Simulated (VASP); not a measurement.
# Workfunction calculation, with input and output: CH$_{3}$Si$_{4}$ (part 1 of 2)

CH$_{3}$Si$_{4}$ (slab, 16 atoms in the cell), computed with Kohn-Sham DFT of a periodic cell, LDA, VASP PAW LDA potentials, recommended, no spin polarisation (VASP 6.6.1).

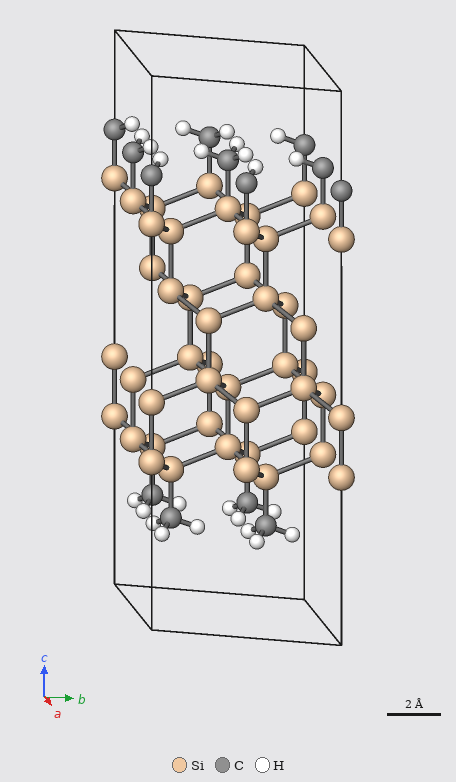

Fig. 1: The input geometry (ball-and-stick view of the 2 × 2 repeat of the cell, with the vacuum cut short, seen slightly off an axis).

INCAR
```
  ALGO = Fast
  EDIFF = 1E-6
  ENCUT = 450
  ISIF = 2
  ISMEAR = -1
  LASPH = True
  LCHARG = True
  LELF = True
  LREAL = False
  LVACPOTAV = True
  LVHAR = True
  LWAVE = False
  NELM = 100
  PREC = Accurate
  SIGMA = 0.05
```

KPOINTS
```
k-points
0
Gamma
  6 6 1
```

POSCAR
```
Si4H3C                                  
1.0
    3.8402969286      0.0000000000      0.0000000000
    1.9201484643      3.3257946983      0.0000000000
    0.0000000000      0.0000000000     26.6906652639
  Si              C               H             
     8     2     6
Direct
     0.0000000000000000    0.0000000000000000    0.6896326567520241
     0.3333333332999970    0.3333333332999970    0.6602808550954529
     0.3333333332999970    0.3333333332999970    0.5727220941219172
     0.6666666667000030    0.6666666667000030    0.5438203959143461
     0.6666666667000030    0.6666666667000030    0.4561796040856538
     0.0000000000000000    0.0000000000000000    0.4272779058780827
     0.0000000000000000    0.0000000000000000    0.3397191449045471
     0.3333333332999970    0.3333333332999970    0.3103673432479760
     0.0000000000000000    0.0000000000000000    0.7609269800876333
     0.3333333332999970    0.3333333332999970    0.2390730199123667
     0.1542189788817100    0.1542189788817100    0.7759891698978924
     0.6915620423365819    0.1542189788817100    0.7759891698978924
     0.1542189788817100    0.6915620423365819    0.7759891698978924
     0.1791143545182959    0.1791143545182959    0.2240108301021075
     0.6417712910634169    0.1791143545182959    0.2240108301021075
     0.1791143545182959    0.6417712910634169    0.2240108301021075
```

Run on 1 thread of Intel Xeon (Granite Rapids), 176 GiB of memory available, shared host.

Launched with:
```bash
cat potpaw_LDA.64/Si/POTCAR potpaw_LDA.64/C/POTCAR potpaw_LDA.64/H/POTCAR > POTCAR
mpirun -np 1 vasp_std > vasp.out
```

OSZICAR
```
N       E                     dE             d eps       ncg     rms          rms(c)
DAV:   1     0.166491860780E+03    0.16649E+03   -0.16068E+04   448   0.101E+03
DAV:   2    -0.750805721058E+02   -0.24157E+03   -0.23272E+03   600   0.197E+02
DAV:   3    -0.961033637839E+02   -0.21023E+02   -0.20802E+02   584   0.600E+01
DAV:   4    -0.970011973915E+02   -0.89783E+00   -0.89640E+00   616   0.143E+01
DAV:   5    -0.970447971338E+02   -0.43600E-01   -0.43592E-01   664   0.279E+00    0.160E+01
RMM:   6    -0.904622569061E+02    0.65825E+01   -0.16262E+01   526   0.129E+01    0.802E+00
RMM:   7    -0.899483636108E+02    0.51389E+00   -0.79612E+00   545   0.102E+01    0.393E+00
RMM:   8    -0.897585708412E+02    0.18979E+00   -0.20409E+00   506   0.483E+00    0.134E+00
RMM:   9    -0.896316071910E+02    0.12696E+00   -0.29238E-01   541   0.205E+00    0.305E-01
RMM:  10    -0.896390266487E+02   -0.74195E-02   -0.14909E-01   596   0.138E+00    0.419E-01
RMM:  11    -0.896310855177E+02    0.79411E-02   -0.35235E-02   542   0.695E-01    0.105E-01
RMM:  12    -0.896300544838E+02    0.10310E-02   -0.59524E-03   588   0.334E-01    0.705E-02
RMM:  13    -0.896302235213E+02   -0.16904E-03   -0.36612E-03   592   0.218E-01    0.424E-02
RMM:  14    -0.896305593186E+02   -0.33580E-03   -0.77093E-04   606   0.116E-01    0.340E-02
RMM:  15    -0.896305748930E+02   -0.15574E-04   -0.28535E-04   560   0.624E-02    0.122E-02
RMM:  16    -0.896313014147E+02   -0.72652E-03   -0.53103E-04   581   0.789E-02    0.349E-02
RMM:  17    -0.896315450138E+02   -0.24360E-03   -0.19051E-04   541   0.421E-02    0.583E-03
RMM:  18    -0.896317013829E+02   -0.15637E-03   -0.59441E-05   537   0.269E-02    0.370E-03
RMM:  19    -0.896318242907E+02   -0.12291E-03   -0.39788E-05   535   0.208E-02    0.878E-03
RMM:  20    -0.896318262729E+02   -0.19822E-05   -0.41896E-06   466   0.815E-03    0.535E-03
RMM:  21    -0.896318328826E+02   -0.66096E-05   -0.72730E-06   472   0.884E-03    0.483E-04
RMM:  22    -0.896318334042E+02   -0.52165E-06   -0.10202E-06   365   0.477E-03
   1 F= -.89631833E+02 E0= -.89631800E+02  d E =-.672098E-04
```

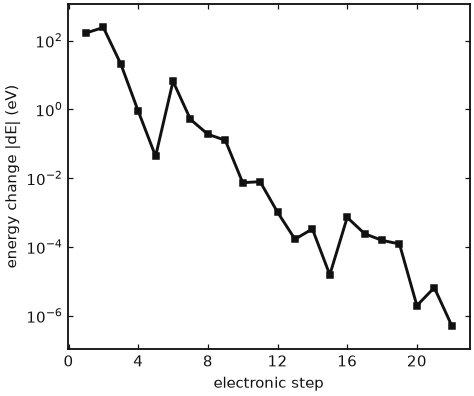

Fig. 2: Convergence of the self-consistent field: energy change |dE| against the electronic step. It takes 22 electronic steps. The density is held fixed in the first few steps, and dE rises again when its update begins.

Parts of OUTCAR
```
EDIFF = 1E-6
   ENCUT = 450
   ISIF = 2
   ISMEAR = -1
   LASPH = True
   LREAL = False
   NELM = 100
   PREC = Accurate

 ion  position               nearest neighbor table
   1  0.000  0.000  0.690-   9 1.90   2 2.35   2 2.35   2 2.35
   2  0.333  0.333  0.660-   3 2.34   1 2.35   1 2.35   1 2.35
   3  0.333  0.333  0.573-   2 2.34   4 2.35   4 2.35   4 2.35
   4  0.667  0.667  0.544-   5 2.34   3 2.35   3 2.35   3 2.35
   5  0.667  0.667  0.456-   4 2.34   6 2.35   6 2.35   6 2.35
   6  0.000  0.000  0.427-   7 2.34   5 2.35   5 2.35   5 2.35
   7  0.000  0.000  0.340-   6 2.34   8 2.35   8 2.35   8 2.35
   8  0.333  0.333  0.310-  10 1.90   7 2.35   7 2.35   7 2.35
   9  0.000  0.000  0.761-  12 1.10  13 1.10  11 1.10   1 1.90
  10  0.333  0.333  0.239-  14 1.10  15 1.10  16 1.10   8 1.90
  11  0.154  0.154  0.776-   9 1.10
  12  0.692  0.154  0.776-   9 1.10
  13  0.154  0.692  0.776-   9 1.10
  14  0.179  0.179  0.224-  10 1.10
  15  0.642  0.179  0.224-  10 1.10
  16  0.179  0.642  0.224-  10 1.10

  LATTYP: Found a hexagonal cell.
 ALAT       =     3.8402969286
 C/A-ratio  =     6.9501566571

  Lattice vectors:

 A1 = (  -1.9201484643,  -3.3257946983,   0.0000000000)
 A2 = (   3.8402969286,   0.0000000000,   0.0000000000)
 A3 = (   0.0000000000,   0.0000000000,  26.6906652639)

Analysis of symmetry for initial positions (statically):
=====================================================================
 Subroutine PRICEL returns:
 Original cell was already a primitive cell.

 Routine SETGRP: Setting up the symmetry group for a
 hexagonal supercell.

 Subroutine GETGRP returns: Found 12 space group operations
 (whereof  6 operations were pure point group operations)
 out of a pool of 24 trial point group operations.

The static configuration has the point symmetry C_3v.
 The point group associated with its full space group is D_3d.

Analysis of symmetry for dynamics (positions and initial velocities):
=====================================================================
 Subroutine PRICEL returns:
 Original cell was already a primitive cell.

 Routine SETGRP: Setting up the symmetry group for a
 hexagonal supercell.

 Subroutine GETGRP returns: Found 12 space group operations
 (whereof  6 operations were pure point group operations)
 out of a pool of 24 trial point group operations.

The dynamic configuration has the point symmetry C_3v.
 The point group associated with its full space group is D_3d.

 Subroutine INISYM returns: Found 12 space group operations
 (whereof  6 operations are pure point group operations),
 and found     1 'primitive' translations

----------------------------------------------------------------------------------------

                                     Primitive cell

  volume of cell :     340.8942

  direct lattice vectors                    reciprocal lattice vectors
     3.840296929  0.000000000  0.000000000     0.260396531 -0.150340008  0.000000000
     1.920148464  3.325794698  0.000000000     0.000000000  0.300680015  0.000000000
     0.000000000  0.000000000 26.690665264     0.000000000  0.000000000  0.037466282

  length of vectors
     3.840296929  3.840296929 26.690665264     0.300680015  0.300680015  0.037466282

  position of ions in fractional coordinates (direct lattice)
     0.000000000  0.000000000  0.689632657
     0.333333333  0.333333333  0.660280855
     0.333333333  0.333333333  0.572722094
     0.666666667  0.666666667  0.543820396
     0.666666667  0.666666667  0.456179604
     0.000000000  0.000000000  0.427277906
     0.000000000  0.000000000  0.339719145
     0.333333333  0.333333333  0.310367343
     0.000000000  0.000000000  0.760926980
     0.333333333  0.333333333  0.239073020
     0.154218979  0.154218979  0.775989170
     0.691562042  0.154218979  0.775989170
     0.154218979  0.691562042  0.775989170
     0.179114355  0.179114355  0.224010830
     0.641771291  0.179114355  0.224010830
     0.179114355  0.641771291  0.224010830

  ion indices of the primitive-cell ions
   primitive index   ion index
                 1           1
                 2           2
                 3           3
                 4           4
                 5           5
                 6           6
                 7           7
                 8           8
                 9           9
                10          10
                11          11
                12          12
                13          13
                14          14
                15          15
                16          16

----------------------------------------------------------------------------------------

 KPOINTS: k-points

Automatic generation of k-mesh.
 Grid dimensions read from file:
 generate k-points for:    6    6    1

 Generating k-lattice:

  Cartesian coordinates                     Fractional coordinates (reciprocal lattice)
     0.043399422 -0.025056668  0.000000000     0.166666667  0.000000000  0.000000000
     0.000000000  0.050113336  0.000000000     0.000000000  0.166666667  0.000000000
     0.000000000  0.000000000  0.037466282     0.000000000  0.000000000  1.000000000

  Length of vectors
     0.050113336  0.050113336  0.037466282

  Shift w.r.t. Gamma in fractional coordinates (k-lattice)
     0.000000000  0.000000000  0.000000000

 Subroutine IBZKPT returns following result:
 ===========================================

 Found      7 irreducible k-points:

 Following reciprocal coordinates:
            Coordinates               Weight
  0.000000  0.000000  0.000000      1.000000
  0.166667  0.000000  0.000000      6.000000
  0.333333 -0.000000  0.000000      6.000000
  0.500000 -0.000000  0.000000      3.000000
  0.333333  0.166667  0.000000      6.000000
  0.500000  0.166667  0.000000     12.000000
 -0.333333  0.333333  0.000000      2.000000
   k-points           NKPTS =      7   k-points in BZ     NKDIM =      7   number of bands    NBANDS=     32
   number of dos      NEDOS =    301   number of ions     NIONS =     16
   total plane-waves  NPLWV = 150528
   dimension x,y,z NGX =    28 NGY =   28 NGZ =  192
   dimension x,y,z NGXF=    56 NGYF=   56 NGZF=  384
   ions per type =               8   2   6
   NGX,Y,Z   is equivalent  to a cutoff of  12.12, 12.12, 11.96 a.u.
   NGXF,Y,Z  is equivalent  to a cutoff of  24.24, 24.24, 23.92 a.u.
 SYSTEM =  unknown system
   PREC   = accura    normal or accurate (medium, high low for compatibility)
   ISTART =      0    job   : 0-new  1-cont  2-samecut
   ICHARG =      2    charge: 1-file 2-atom 10-const
   ISPIN  =      1    spin polarized calculation?
   LNONCOLLINEAR =      F non collinear calculations
   LSORBIT =      F    spin-orbit coupling
   LASPH  =      T    aspherical Exc in radial PAW
   ENCUT  =  450.0 eV  33.07 Ry    5.75 a.u.   6.64  6.64 46.17*2*pi/ulx,y,z
   NELM   =    100;   NELMIN=  2; NELMDL= -5     # of ELM steps
   EDIFF  = 0.1E-05   stopping-criterion for ELM
   LREAL  =      F    real-space projection
   EDIFFG = 0.1E-04   stopping-criterion for IOM
   NSW    =      0    number of steps for IOM
   IBRION =     -1    ionic relax: 0-MD 1-quasi-New 2-CG
   NFREE  =      0    steps in history (QN), initial steepest desc. (CG)
   ISIF   =      2    stress and relaxation
   ISYM   =      2    0-nonsym 1-usesym 2-fastsym
   POTIM  = 0.5000    time-step for ionic-motion
   TEBEG  =    0.0;   TEEND  =   0.0 temperature during run
   PSTRESS=    0.0 pullay stress
   NELECT =      46.0000    total number of electrons
   NUPDOWN=      -1.0000    fix difference up-down
   EMIN   =  10.00;   EMAX   =-10.00  energy-range for DOS
   EFERMI =   0.00;   METHOD = LEGACY
   ISMEAR =    -1;   SIGMA  =   0.05  broadening in eV -4-tet -1-fermi 0-gaus
   EFERMI_NEDOS =   21; number of points for ismear=-14 and -15
   IALGO  =     68    algorithm
   IMIX   =      4    mixing-type and parameters
     AMIX     =   0.40;   BMIX     =  1.00
     AMIX_MAG =   1.60;   BMIX_MAG =  1.00
  volume/ion in A,a.u.               =      21.31       143.78
  Fermi-wavevector in a.u.,A,eV,Ry     =   0.839694  1.586791  9.593271  0.705086
  Thomas-Fermi vector in A             =   1.953954
   LORBIT       =      0    0 simple, 1 ext, 2 COOP (PROOUT), +10 PAW based schemes
   GGA     = CA    functional components
   LHFCALC =     F    Hartree Fock is set to
   AEXX    =    0.0000 exact exchange contribution
   IVDW    =     0    specifies the selected vdW correction
   LEPSILON=     F    determine dielectric tensor
   LRPA    =     F    only Hartree local field effects (RPA)
 non-spin polarized calculation
 RMM-DIIS sequential band-by-band and
  energy-cutoff  :      450.00
  volume of cell :      340.89
 maximum number of plane-waves:      7449
 NGX is ok and might be reduce to    28
   NGX = 13   NGY = 13   NGZ = 93

 number of electron      45.9999999 magnetization

 Free energy of the ion-electron system (eV)
  ---------------------------------------------------
  ext. energy  EPLUGINS =         0.00000000
  ---------------------------------------------------
  free energy    TOTEN  =       -89.63183340 eV

  energy without entropy =      -89.63176619  energy(sigma->0) =      -89.63179980

 E-fermi :   1.6759     XC(G=0):  -6.2357     alpha+bet : -6.7858

 val. band max:        1.3126682378   @ k =   0.0000   0.0000   0.0000
 cond. band min:       2.0619388011   @ k =   0.5000  -0.0000   0.0000
 fundamental gap:      0.7492705633
 Fermi energy:         1.6758849018
```

Timing: the VASP run behind this took 58 s of wall time on one MPI rank of Intel Xeon 6975P-C (Granite Rapids). The machine was shared with other jobs, which can slow a run.
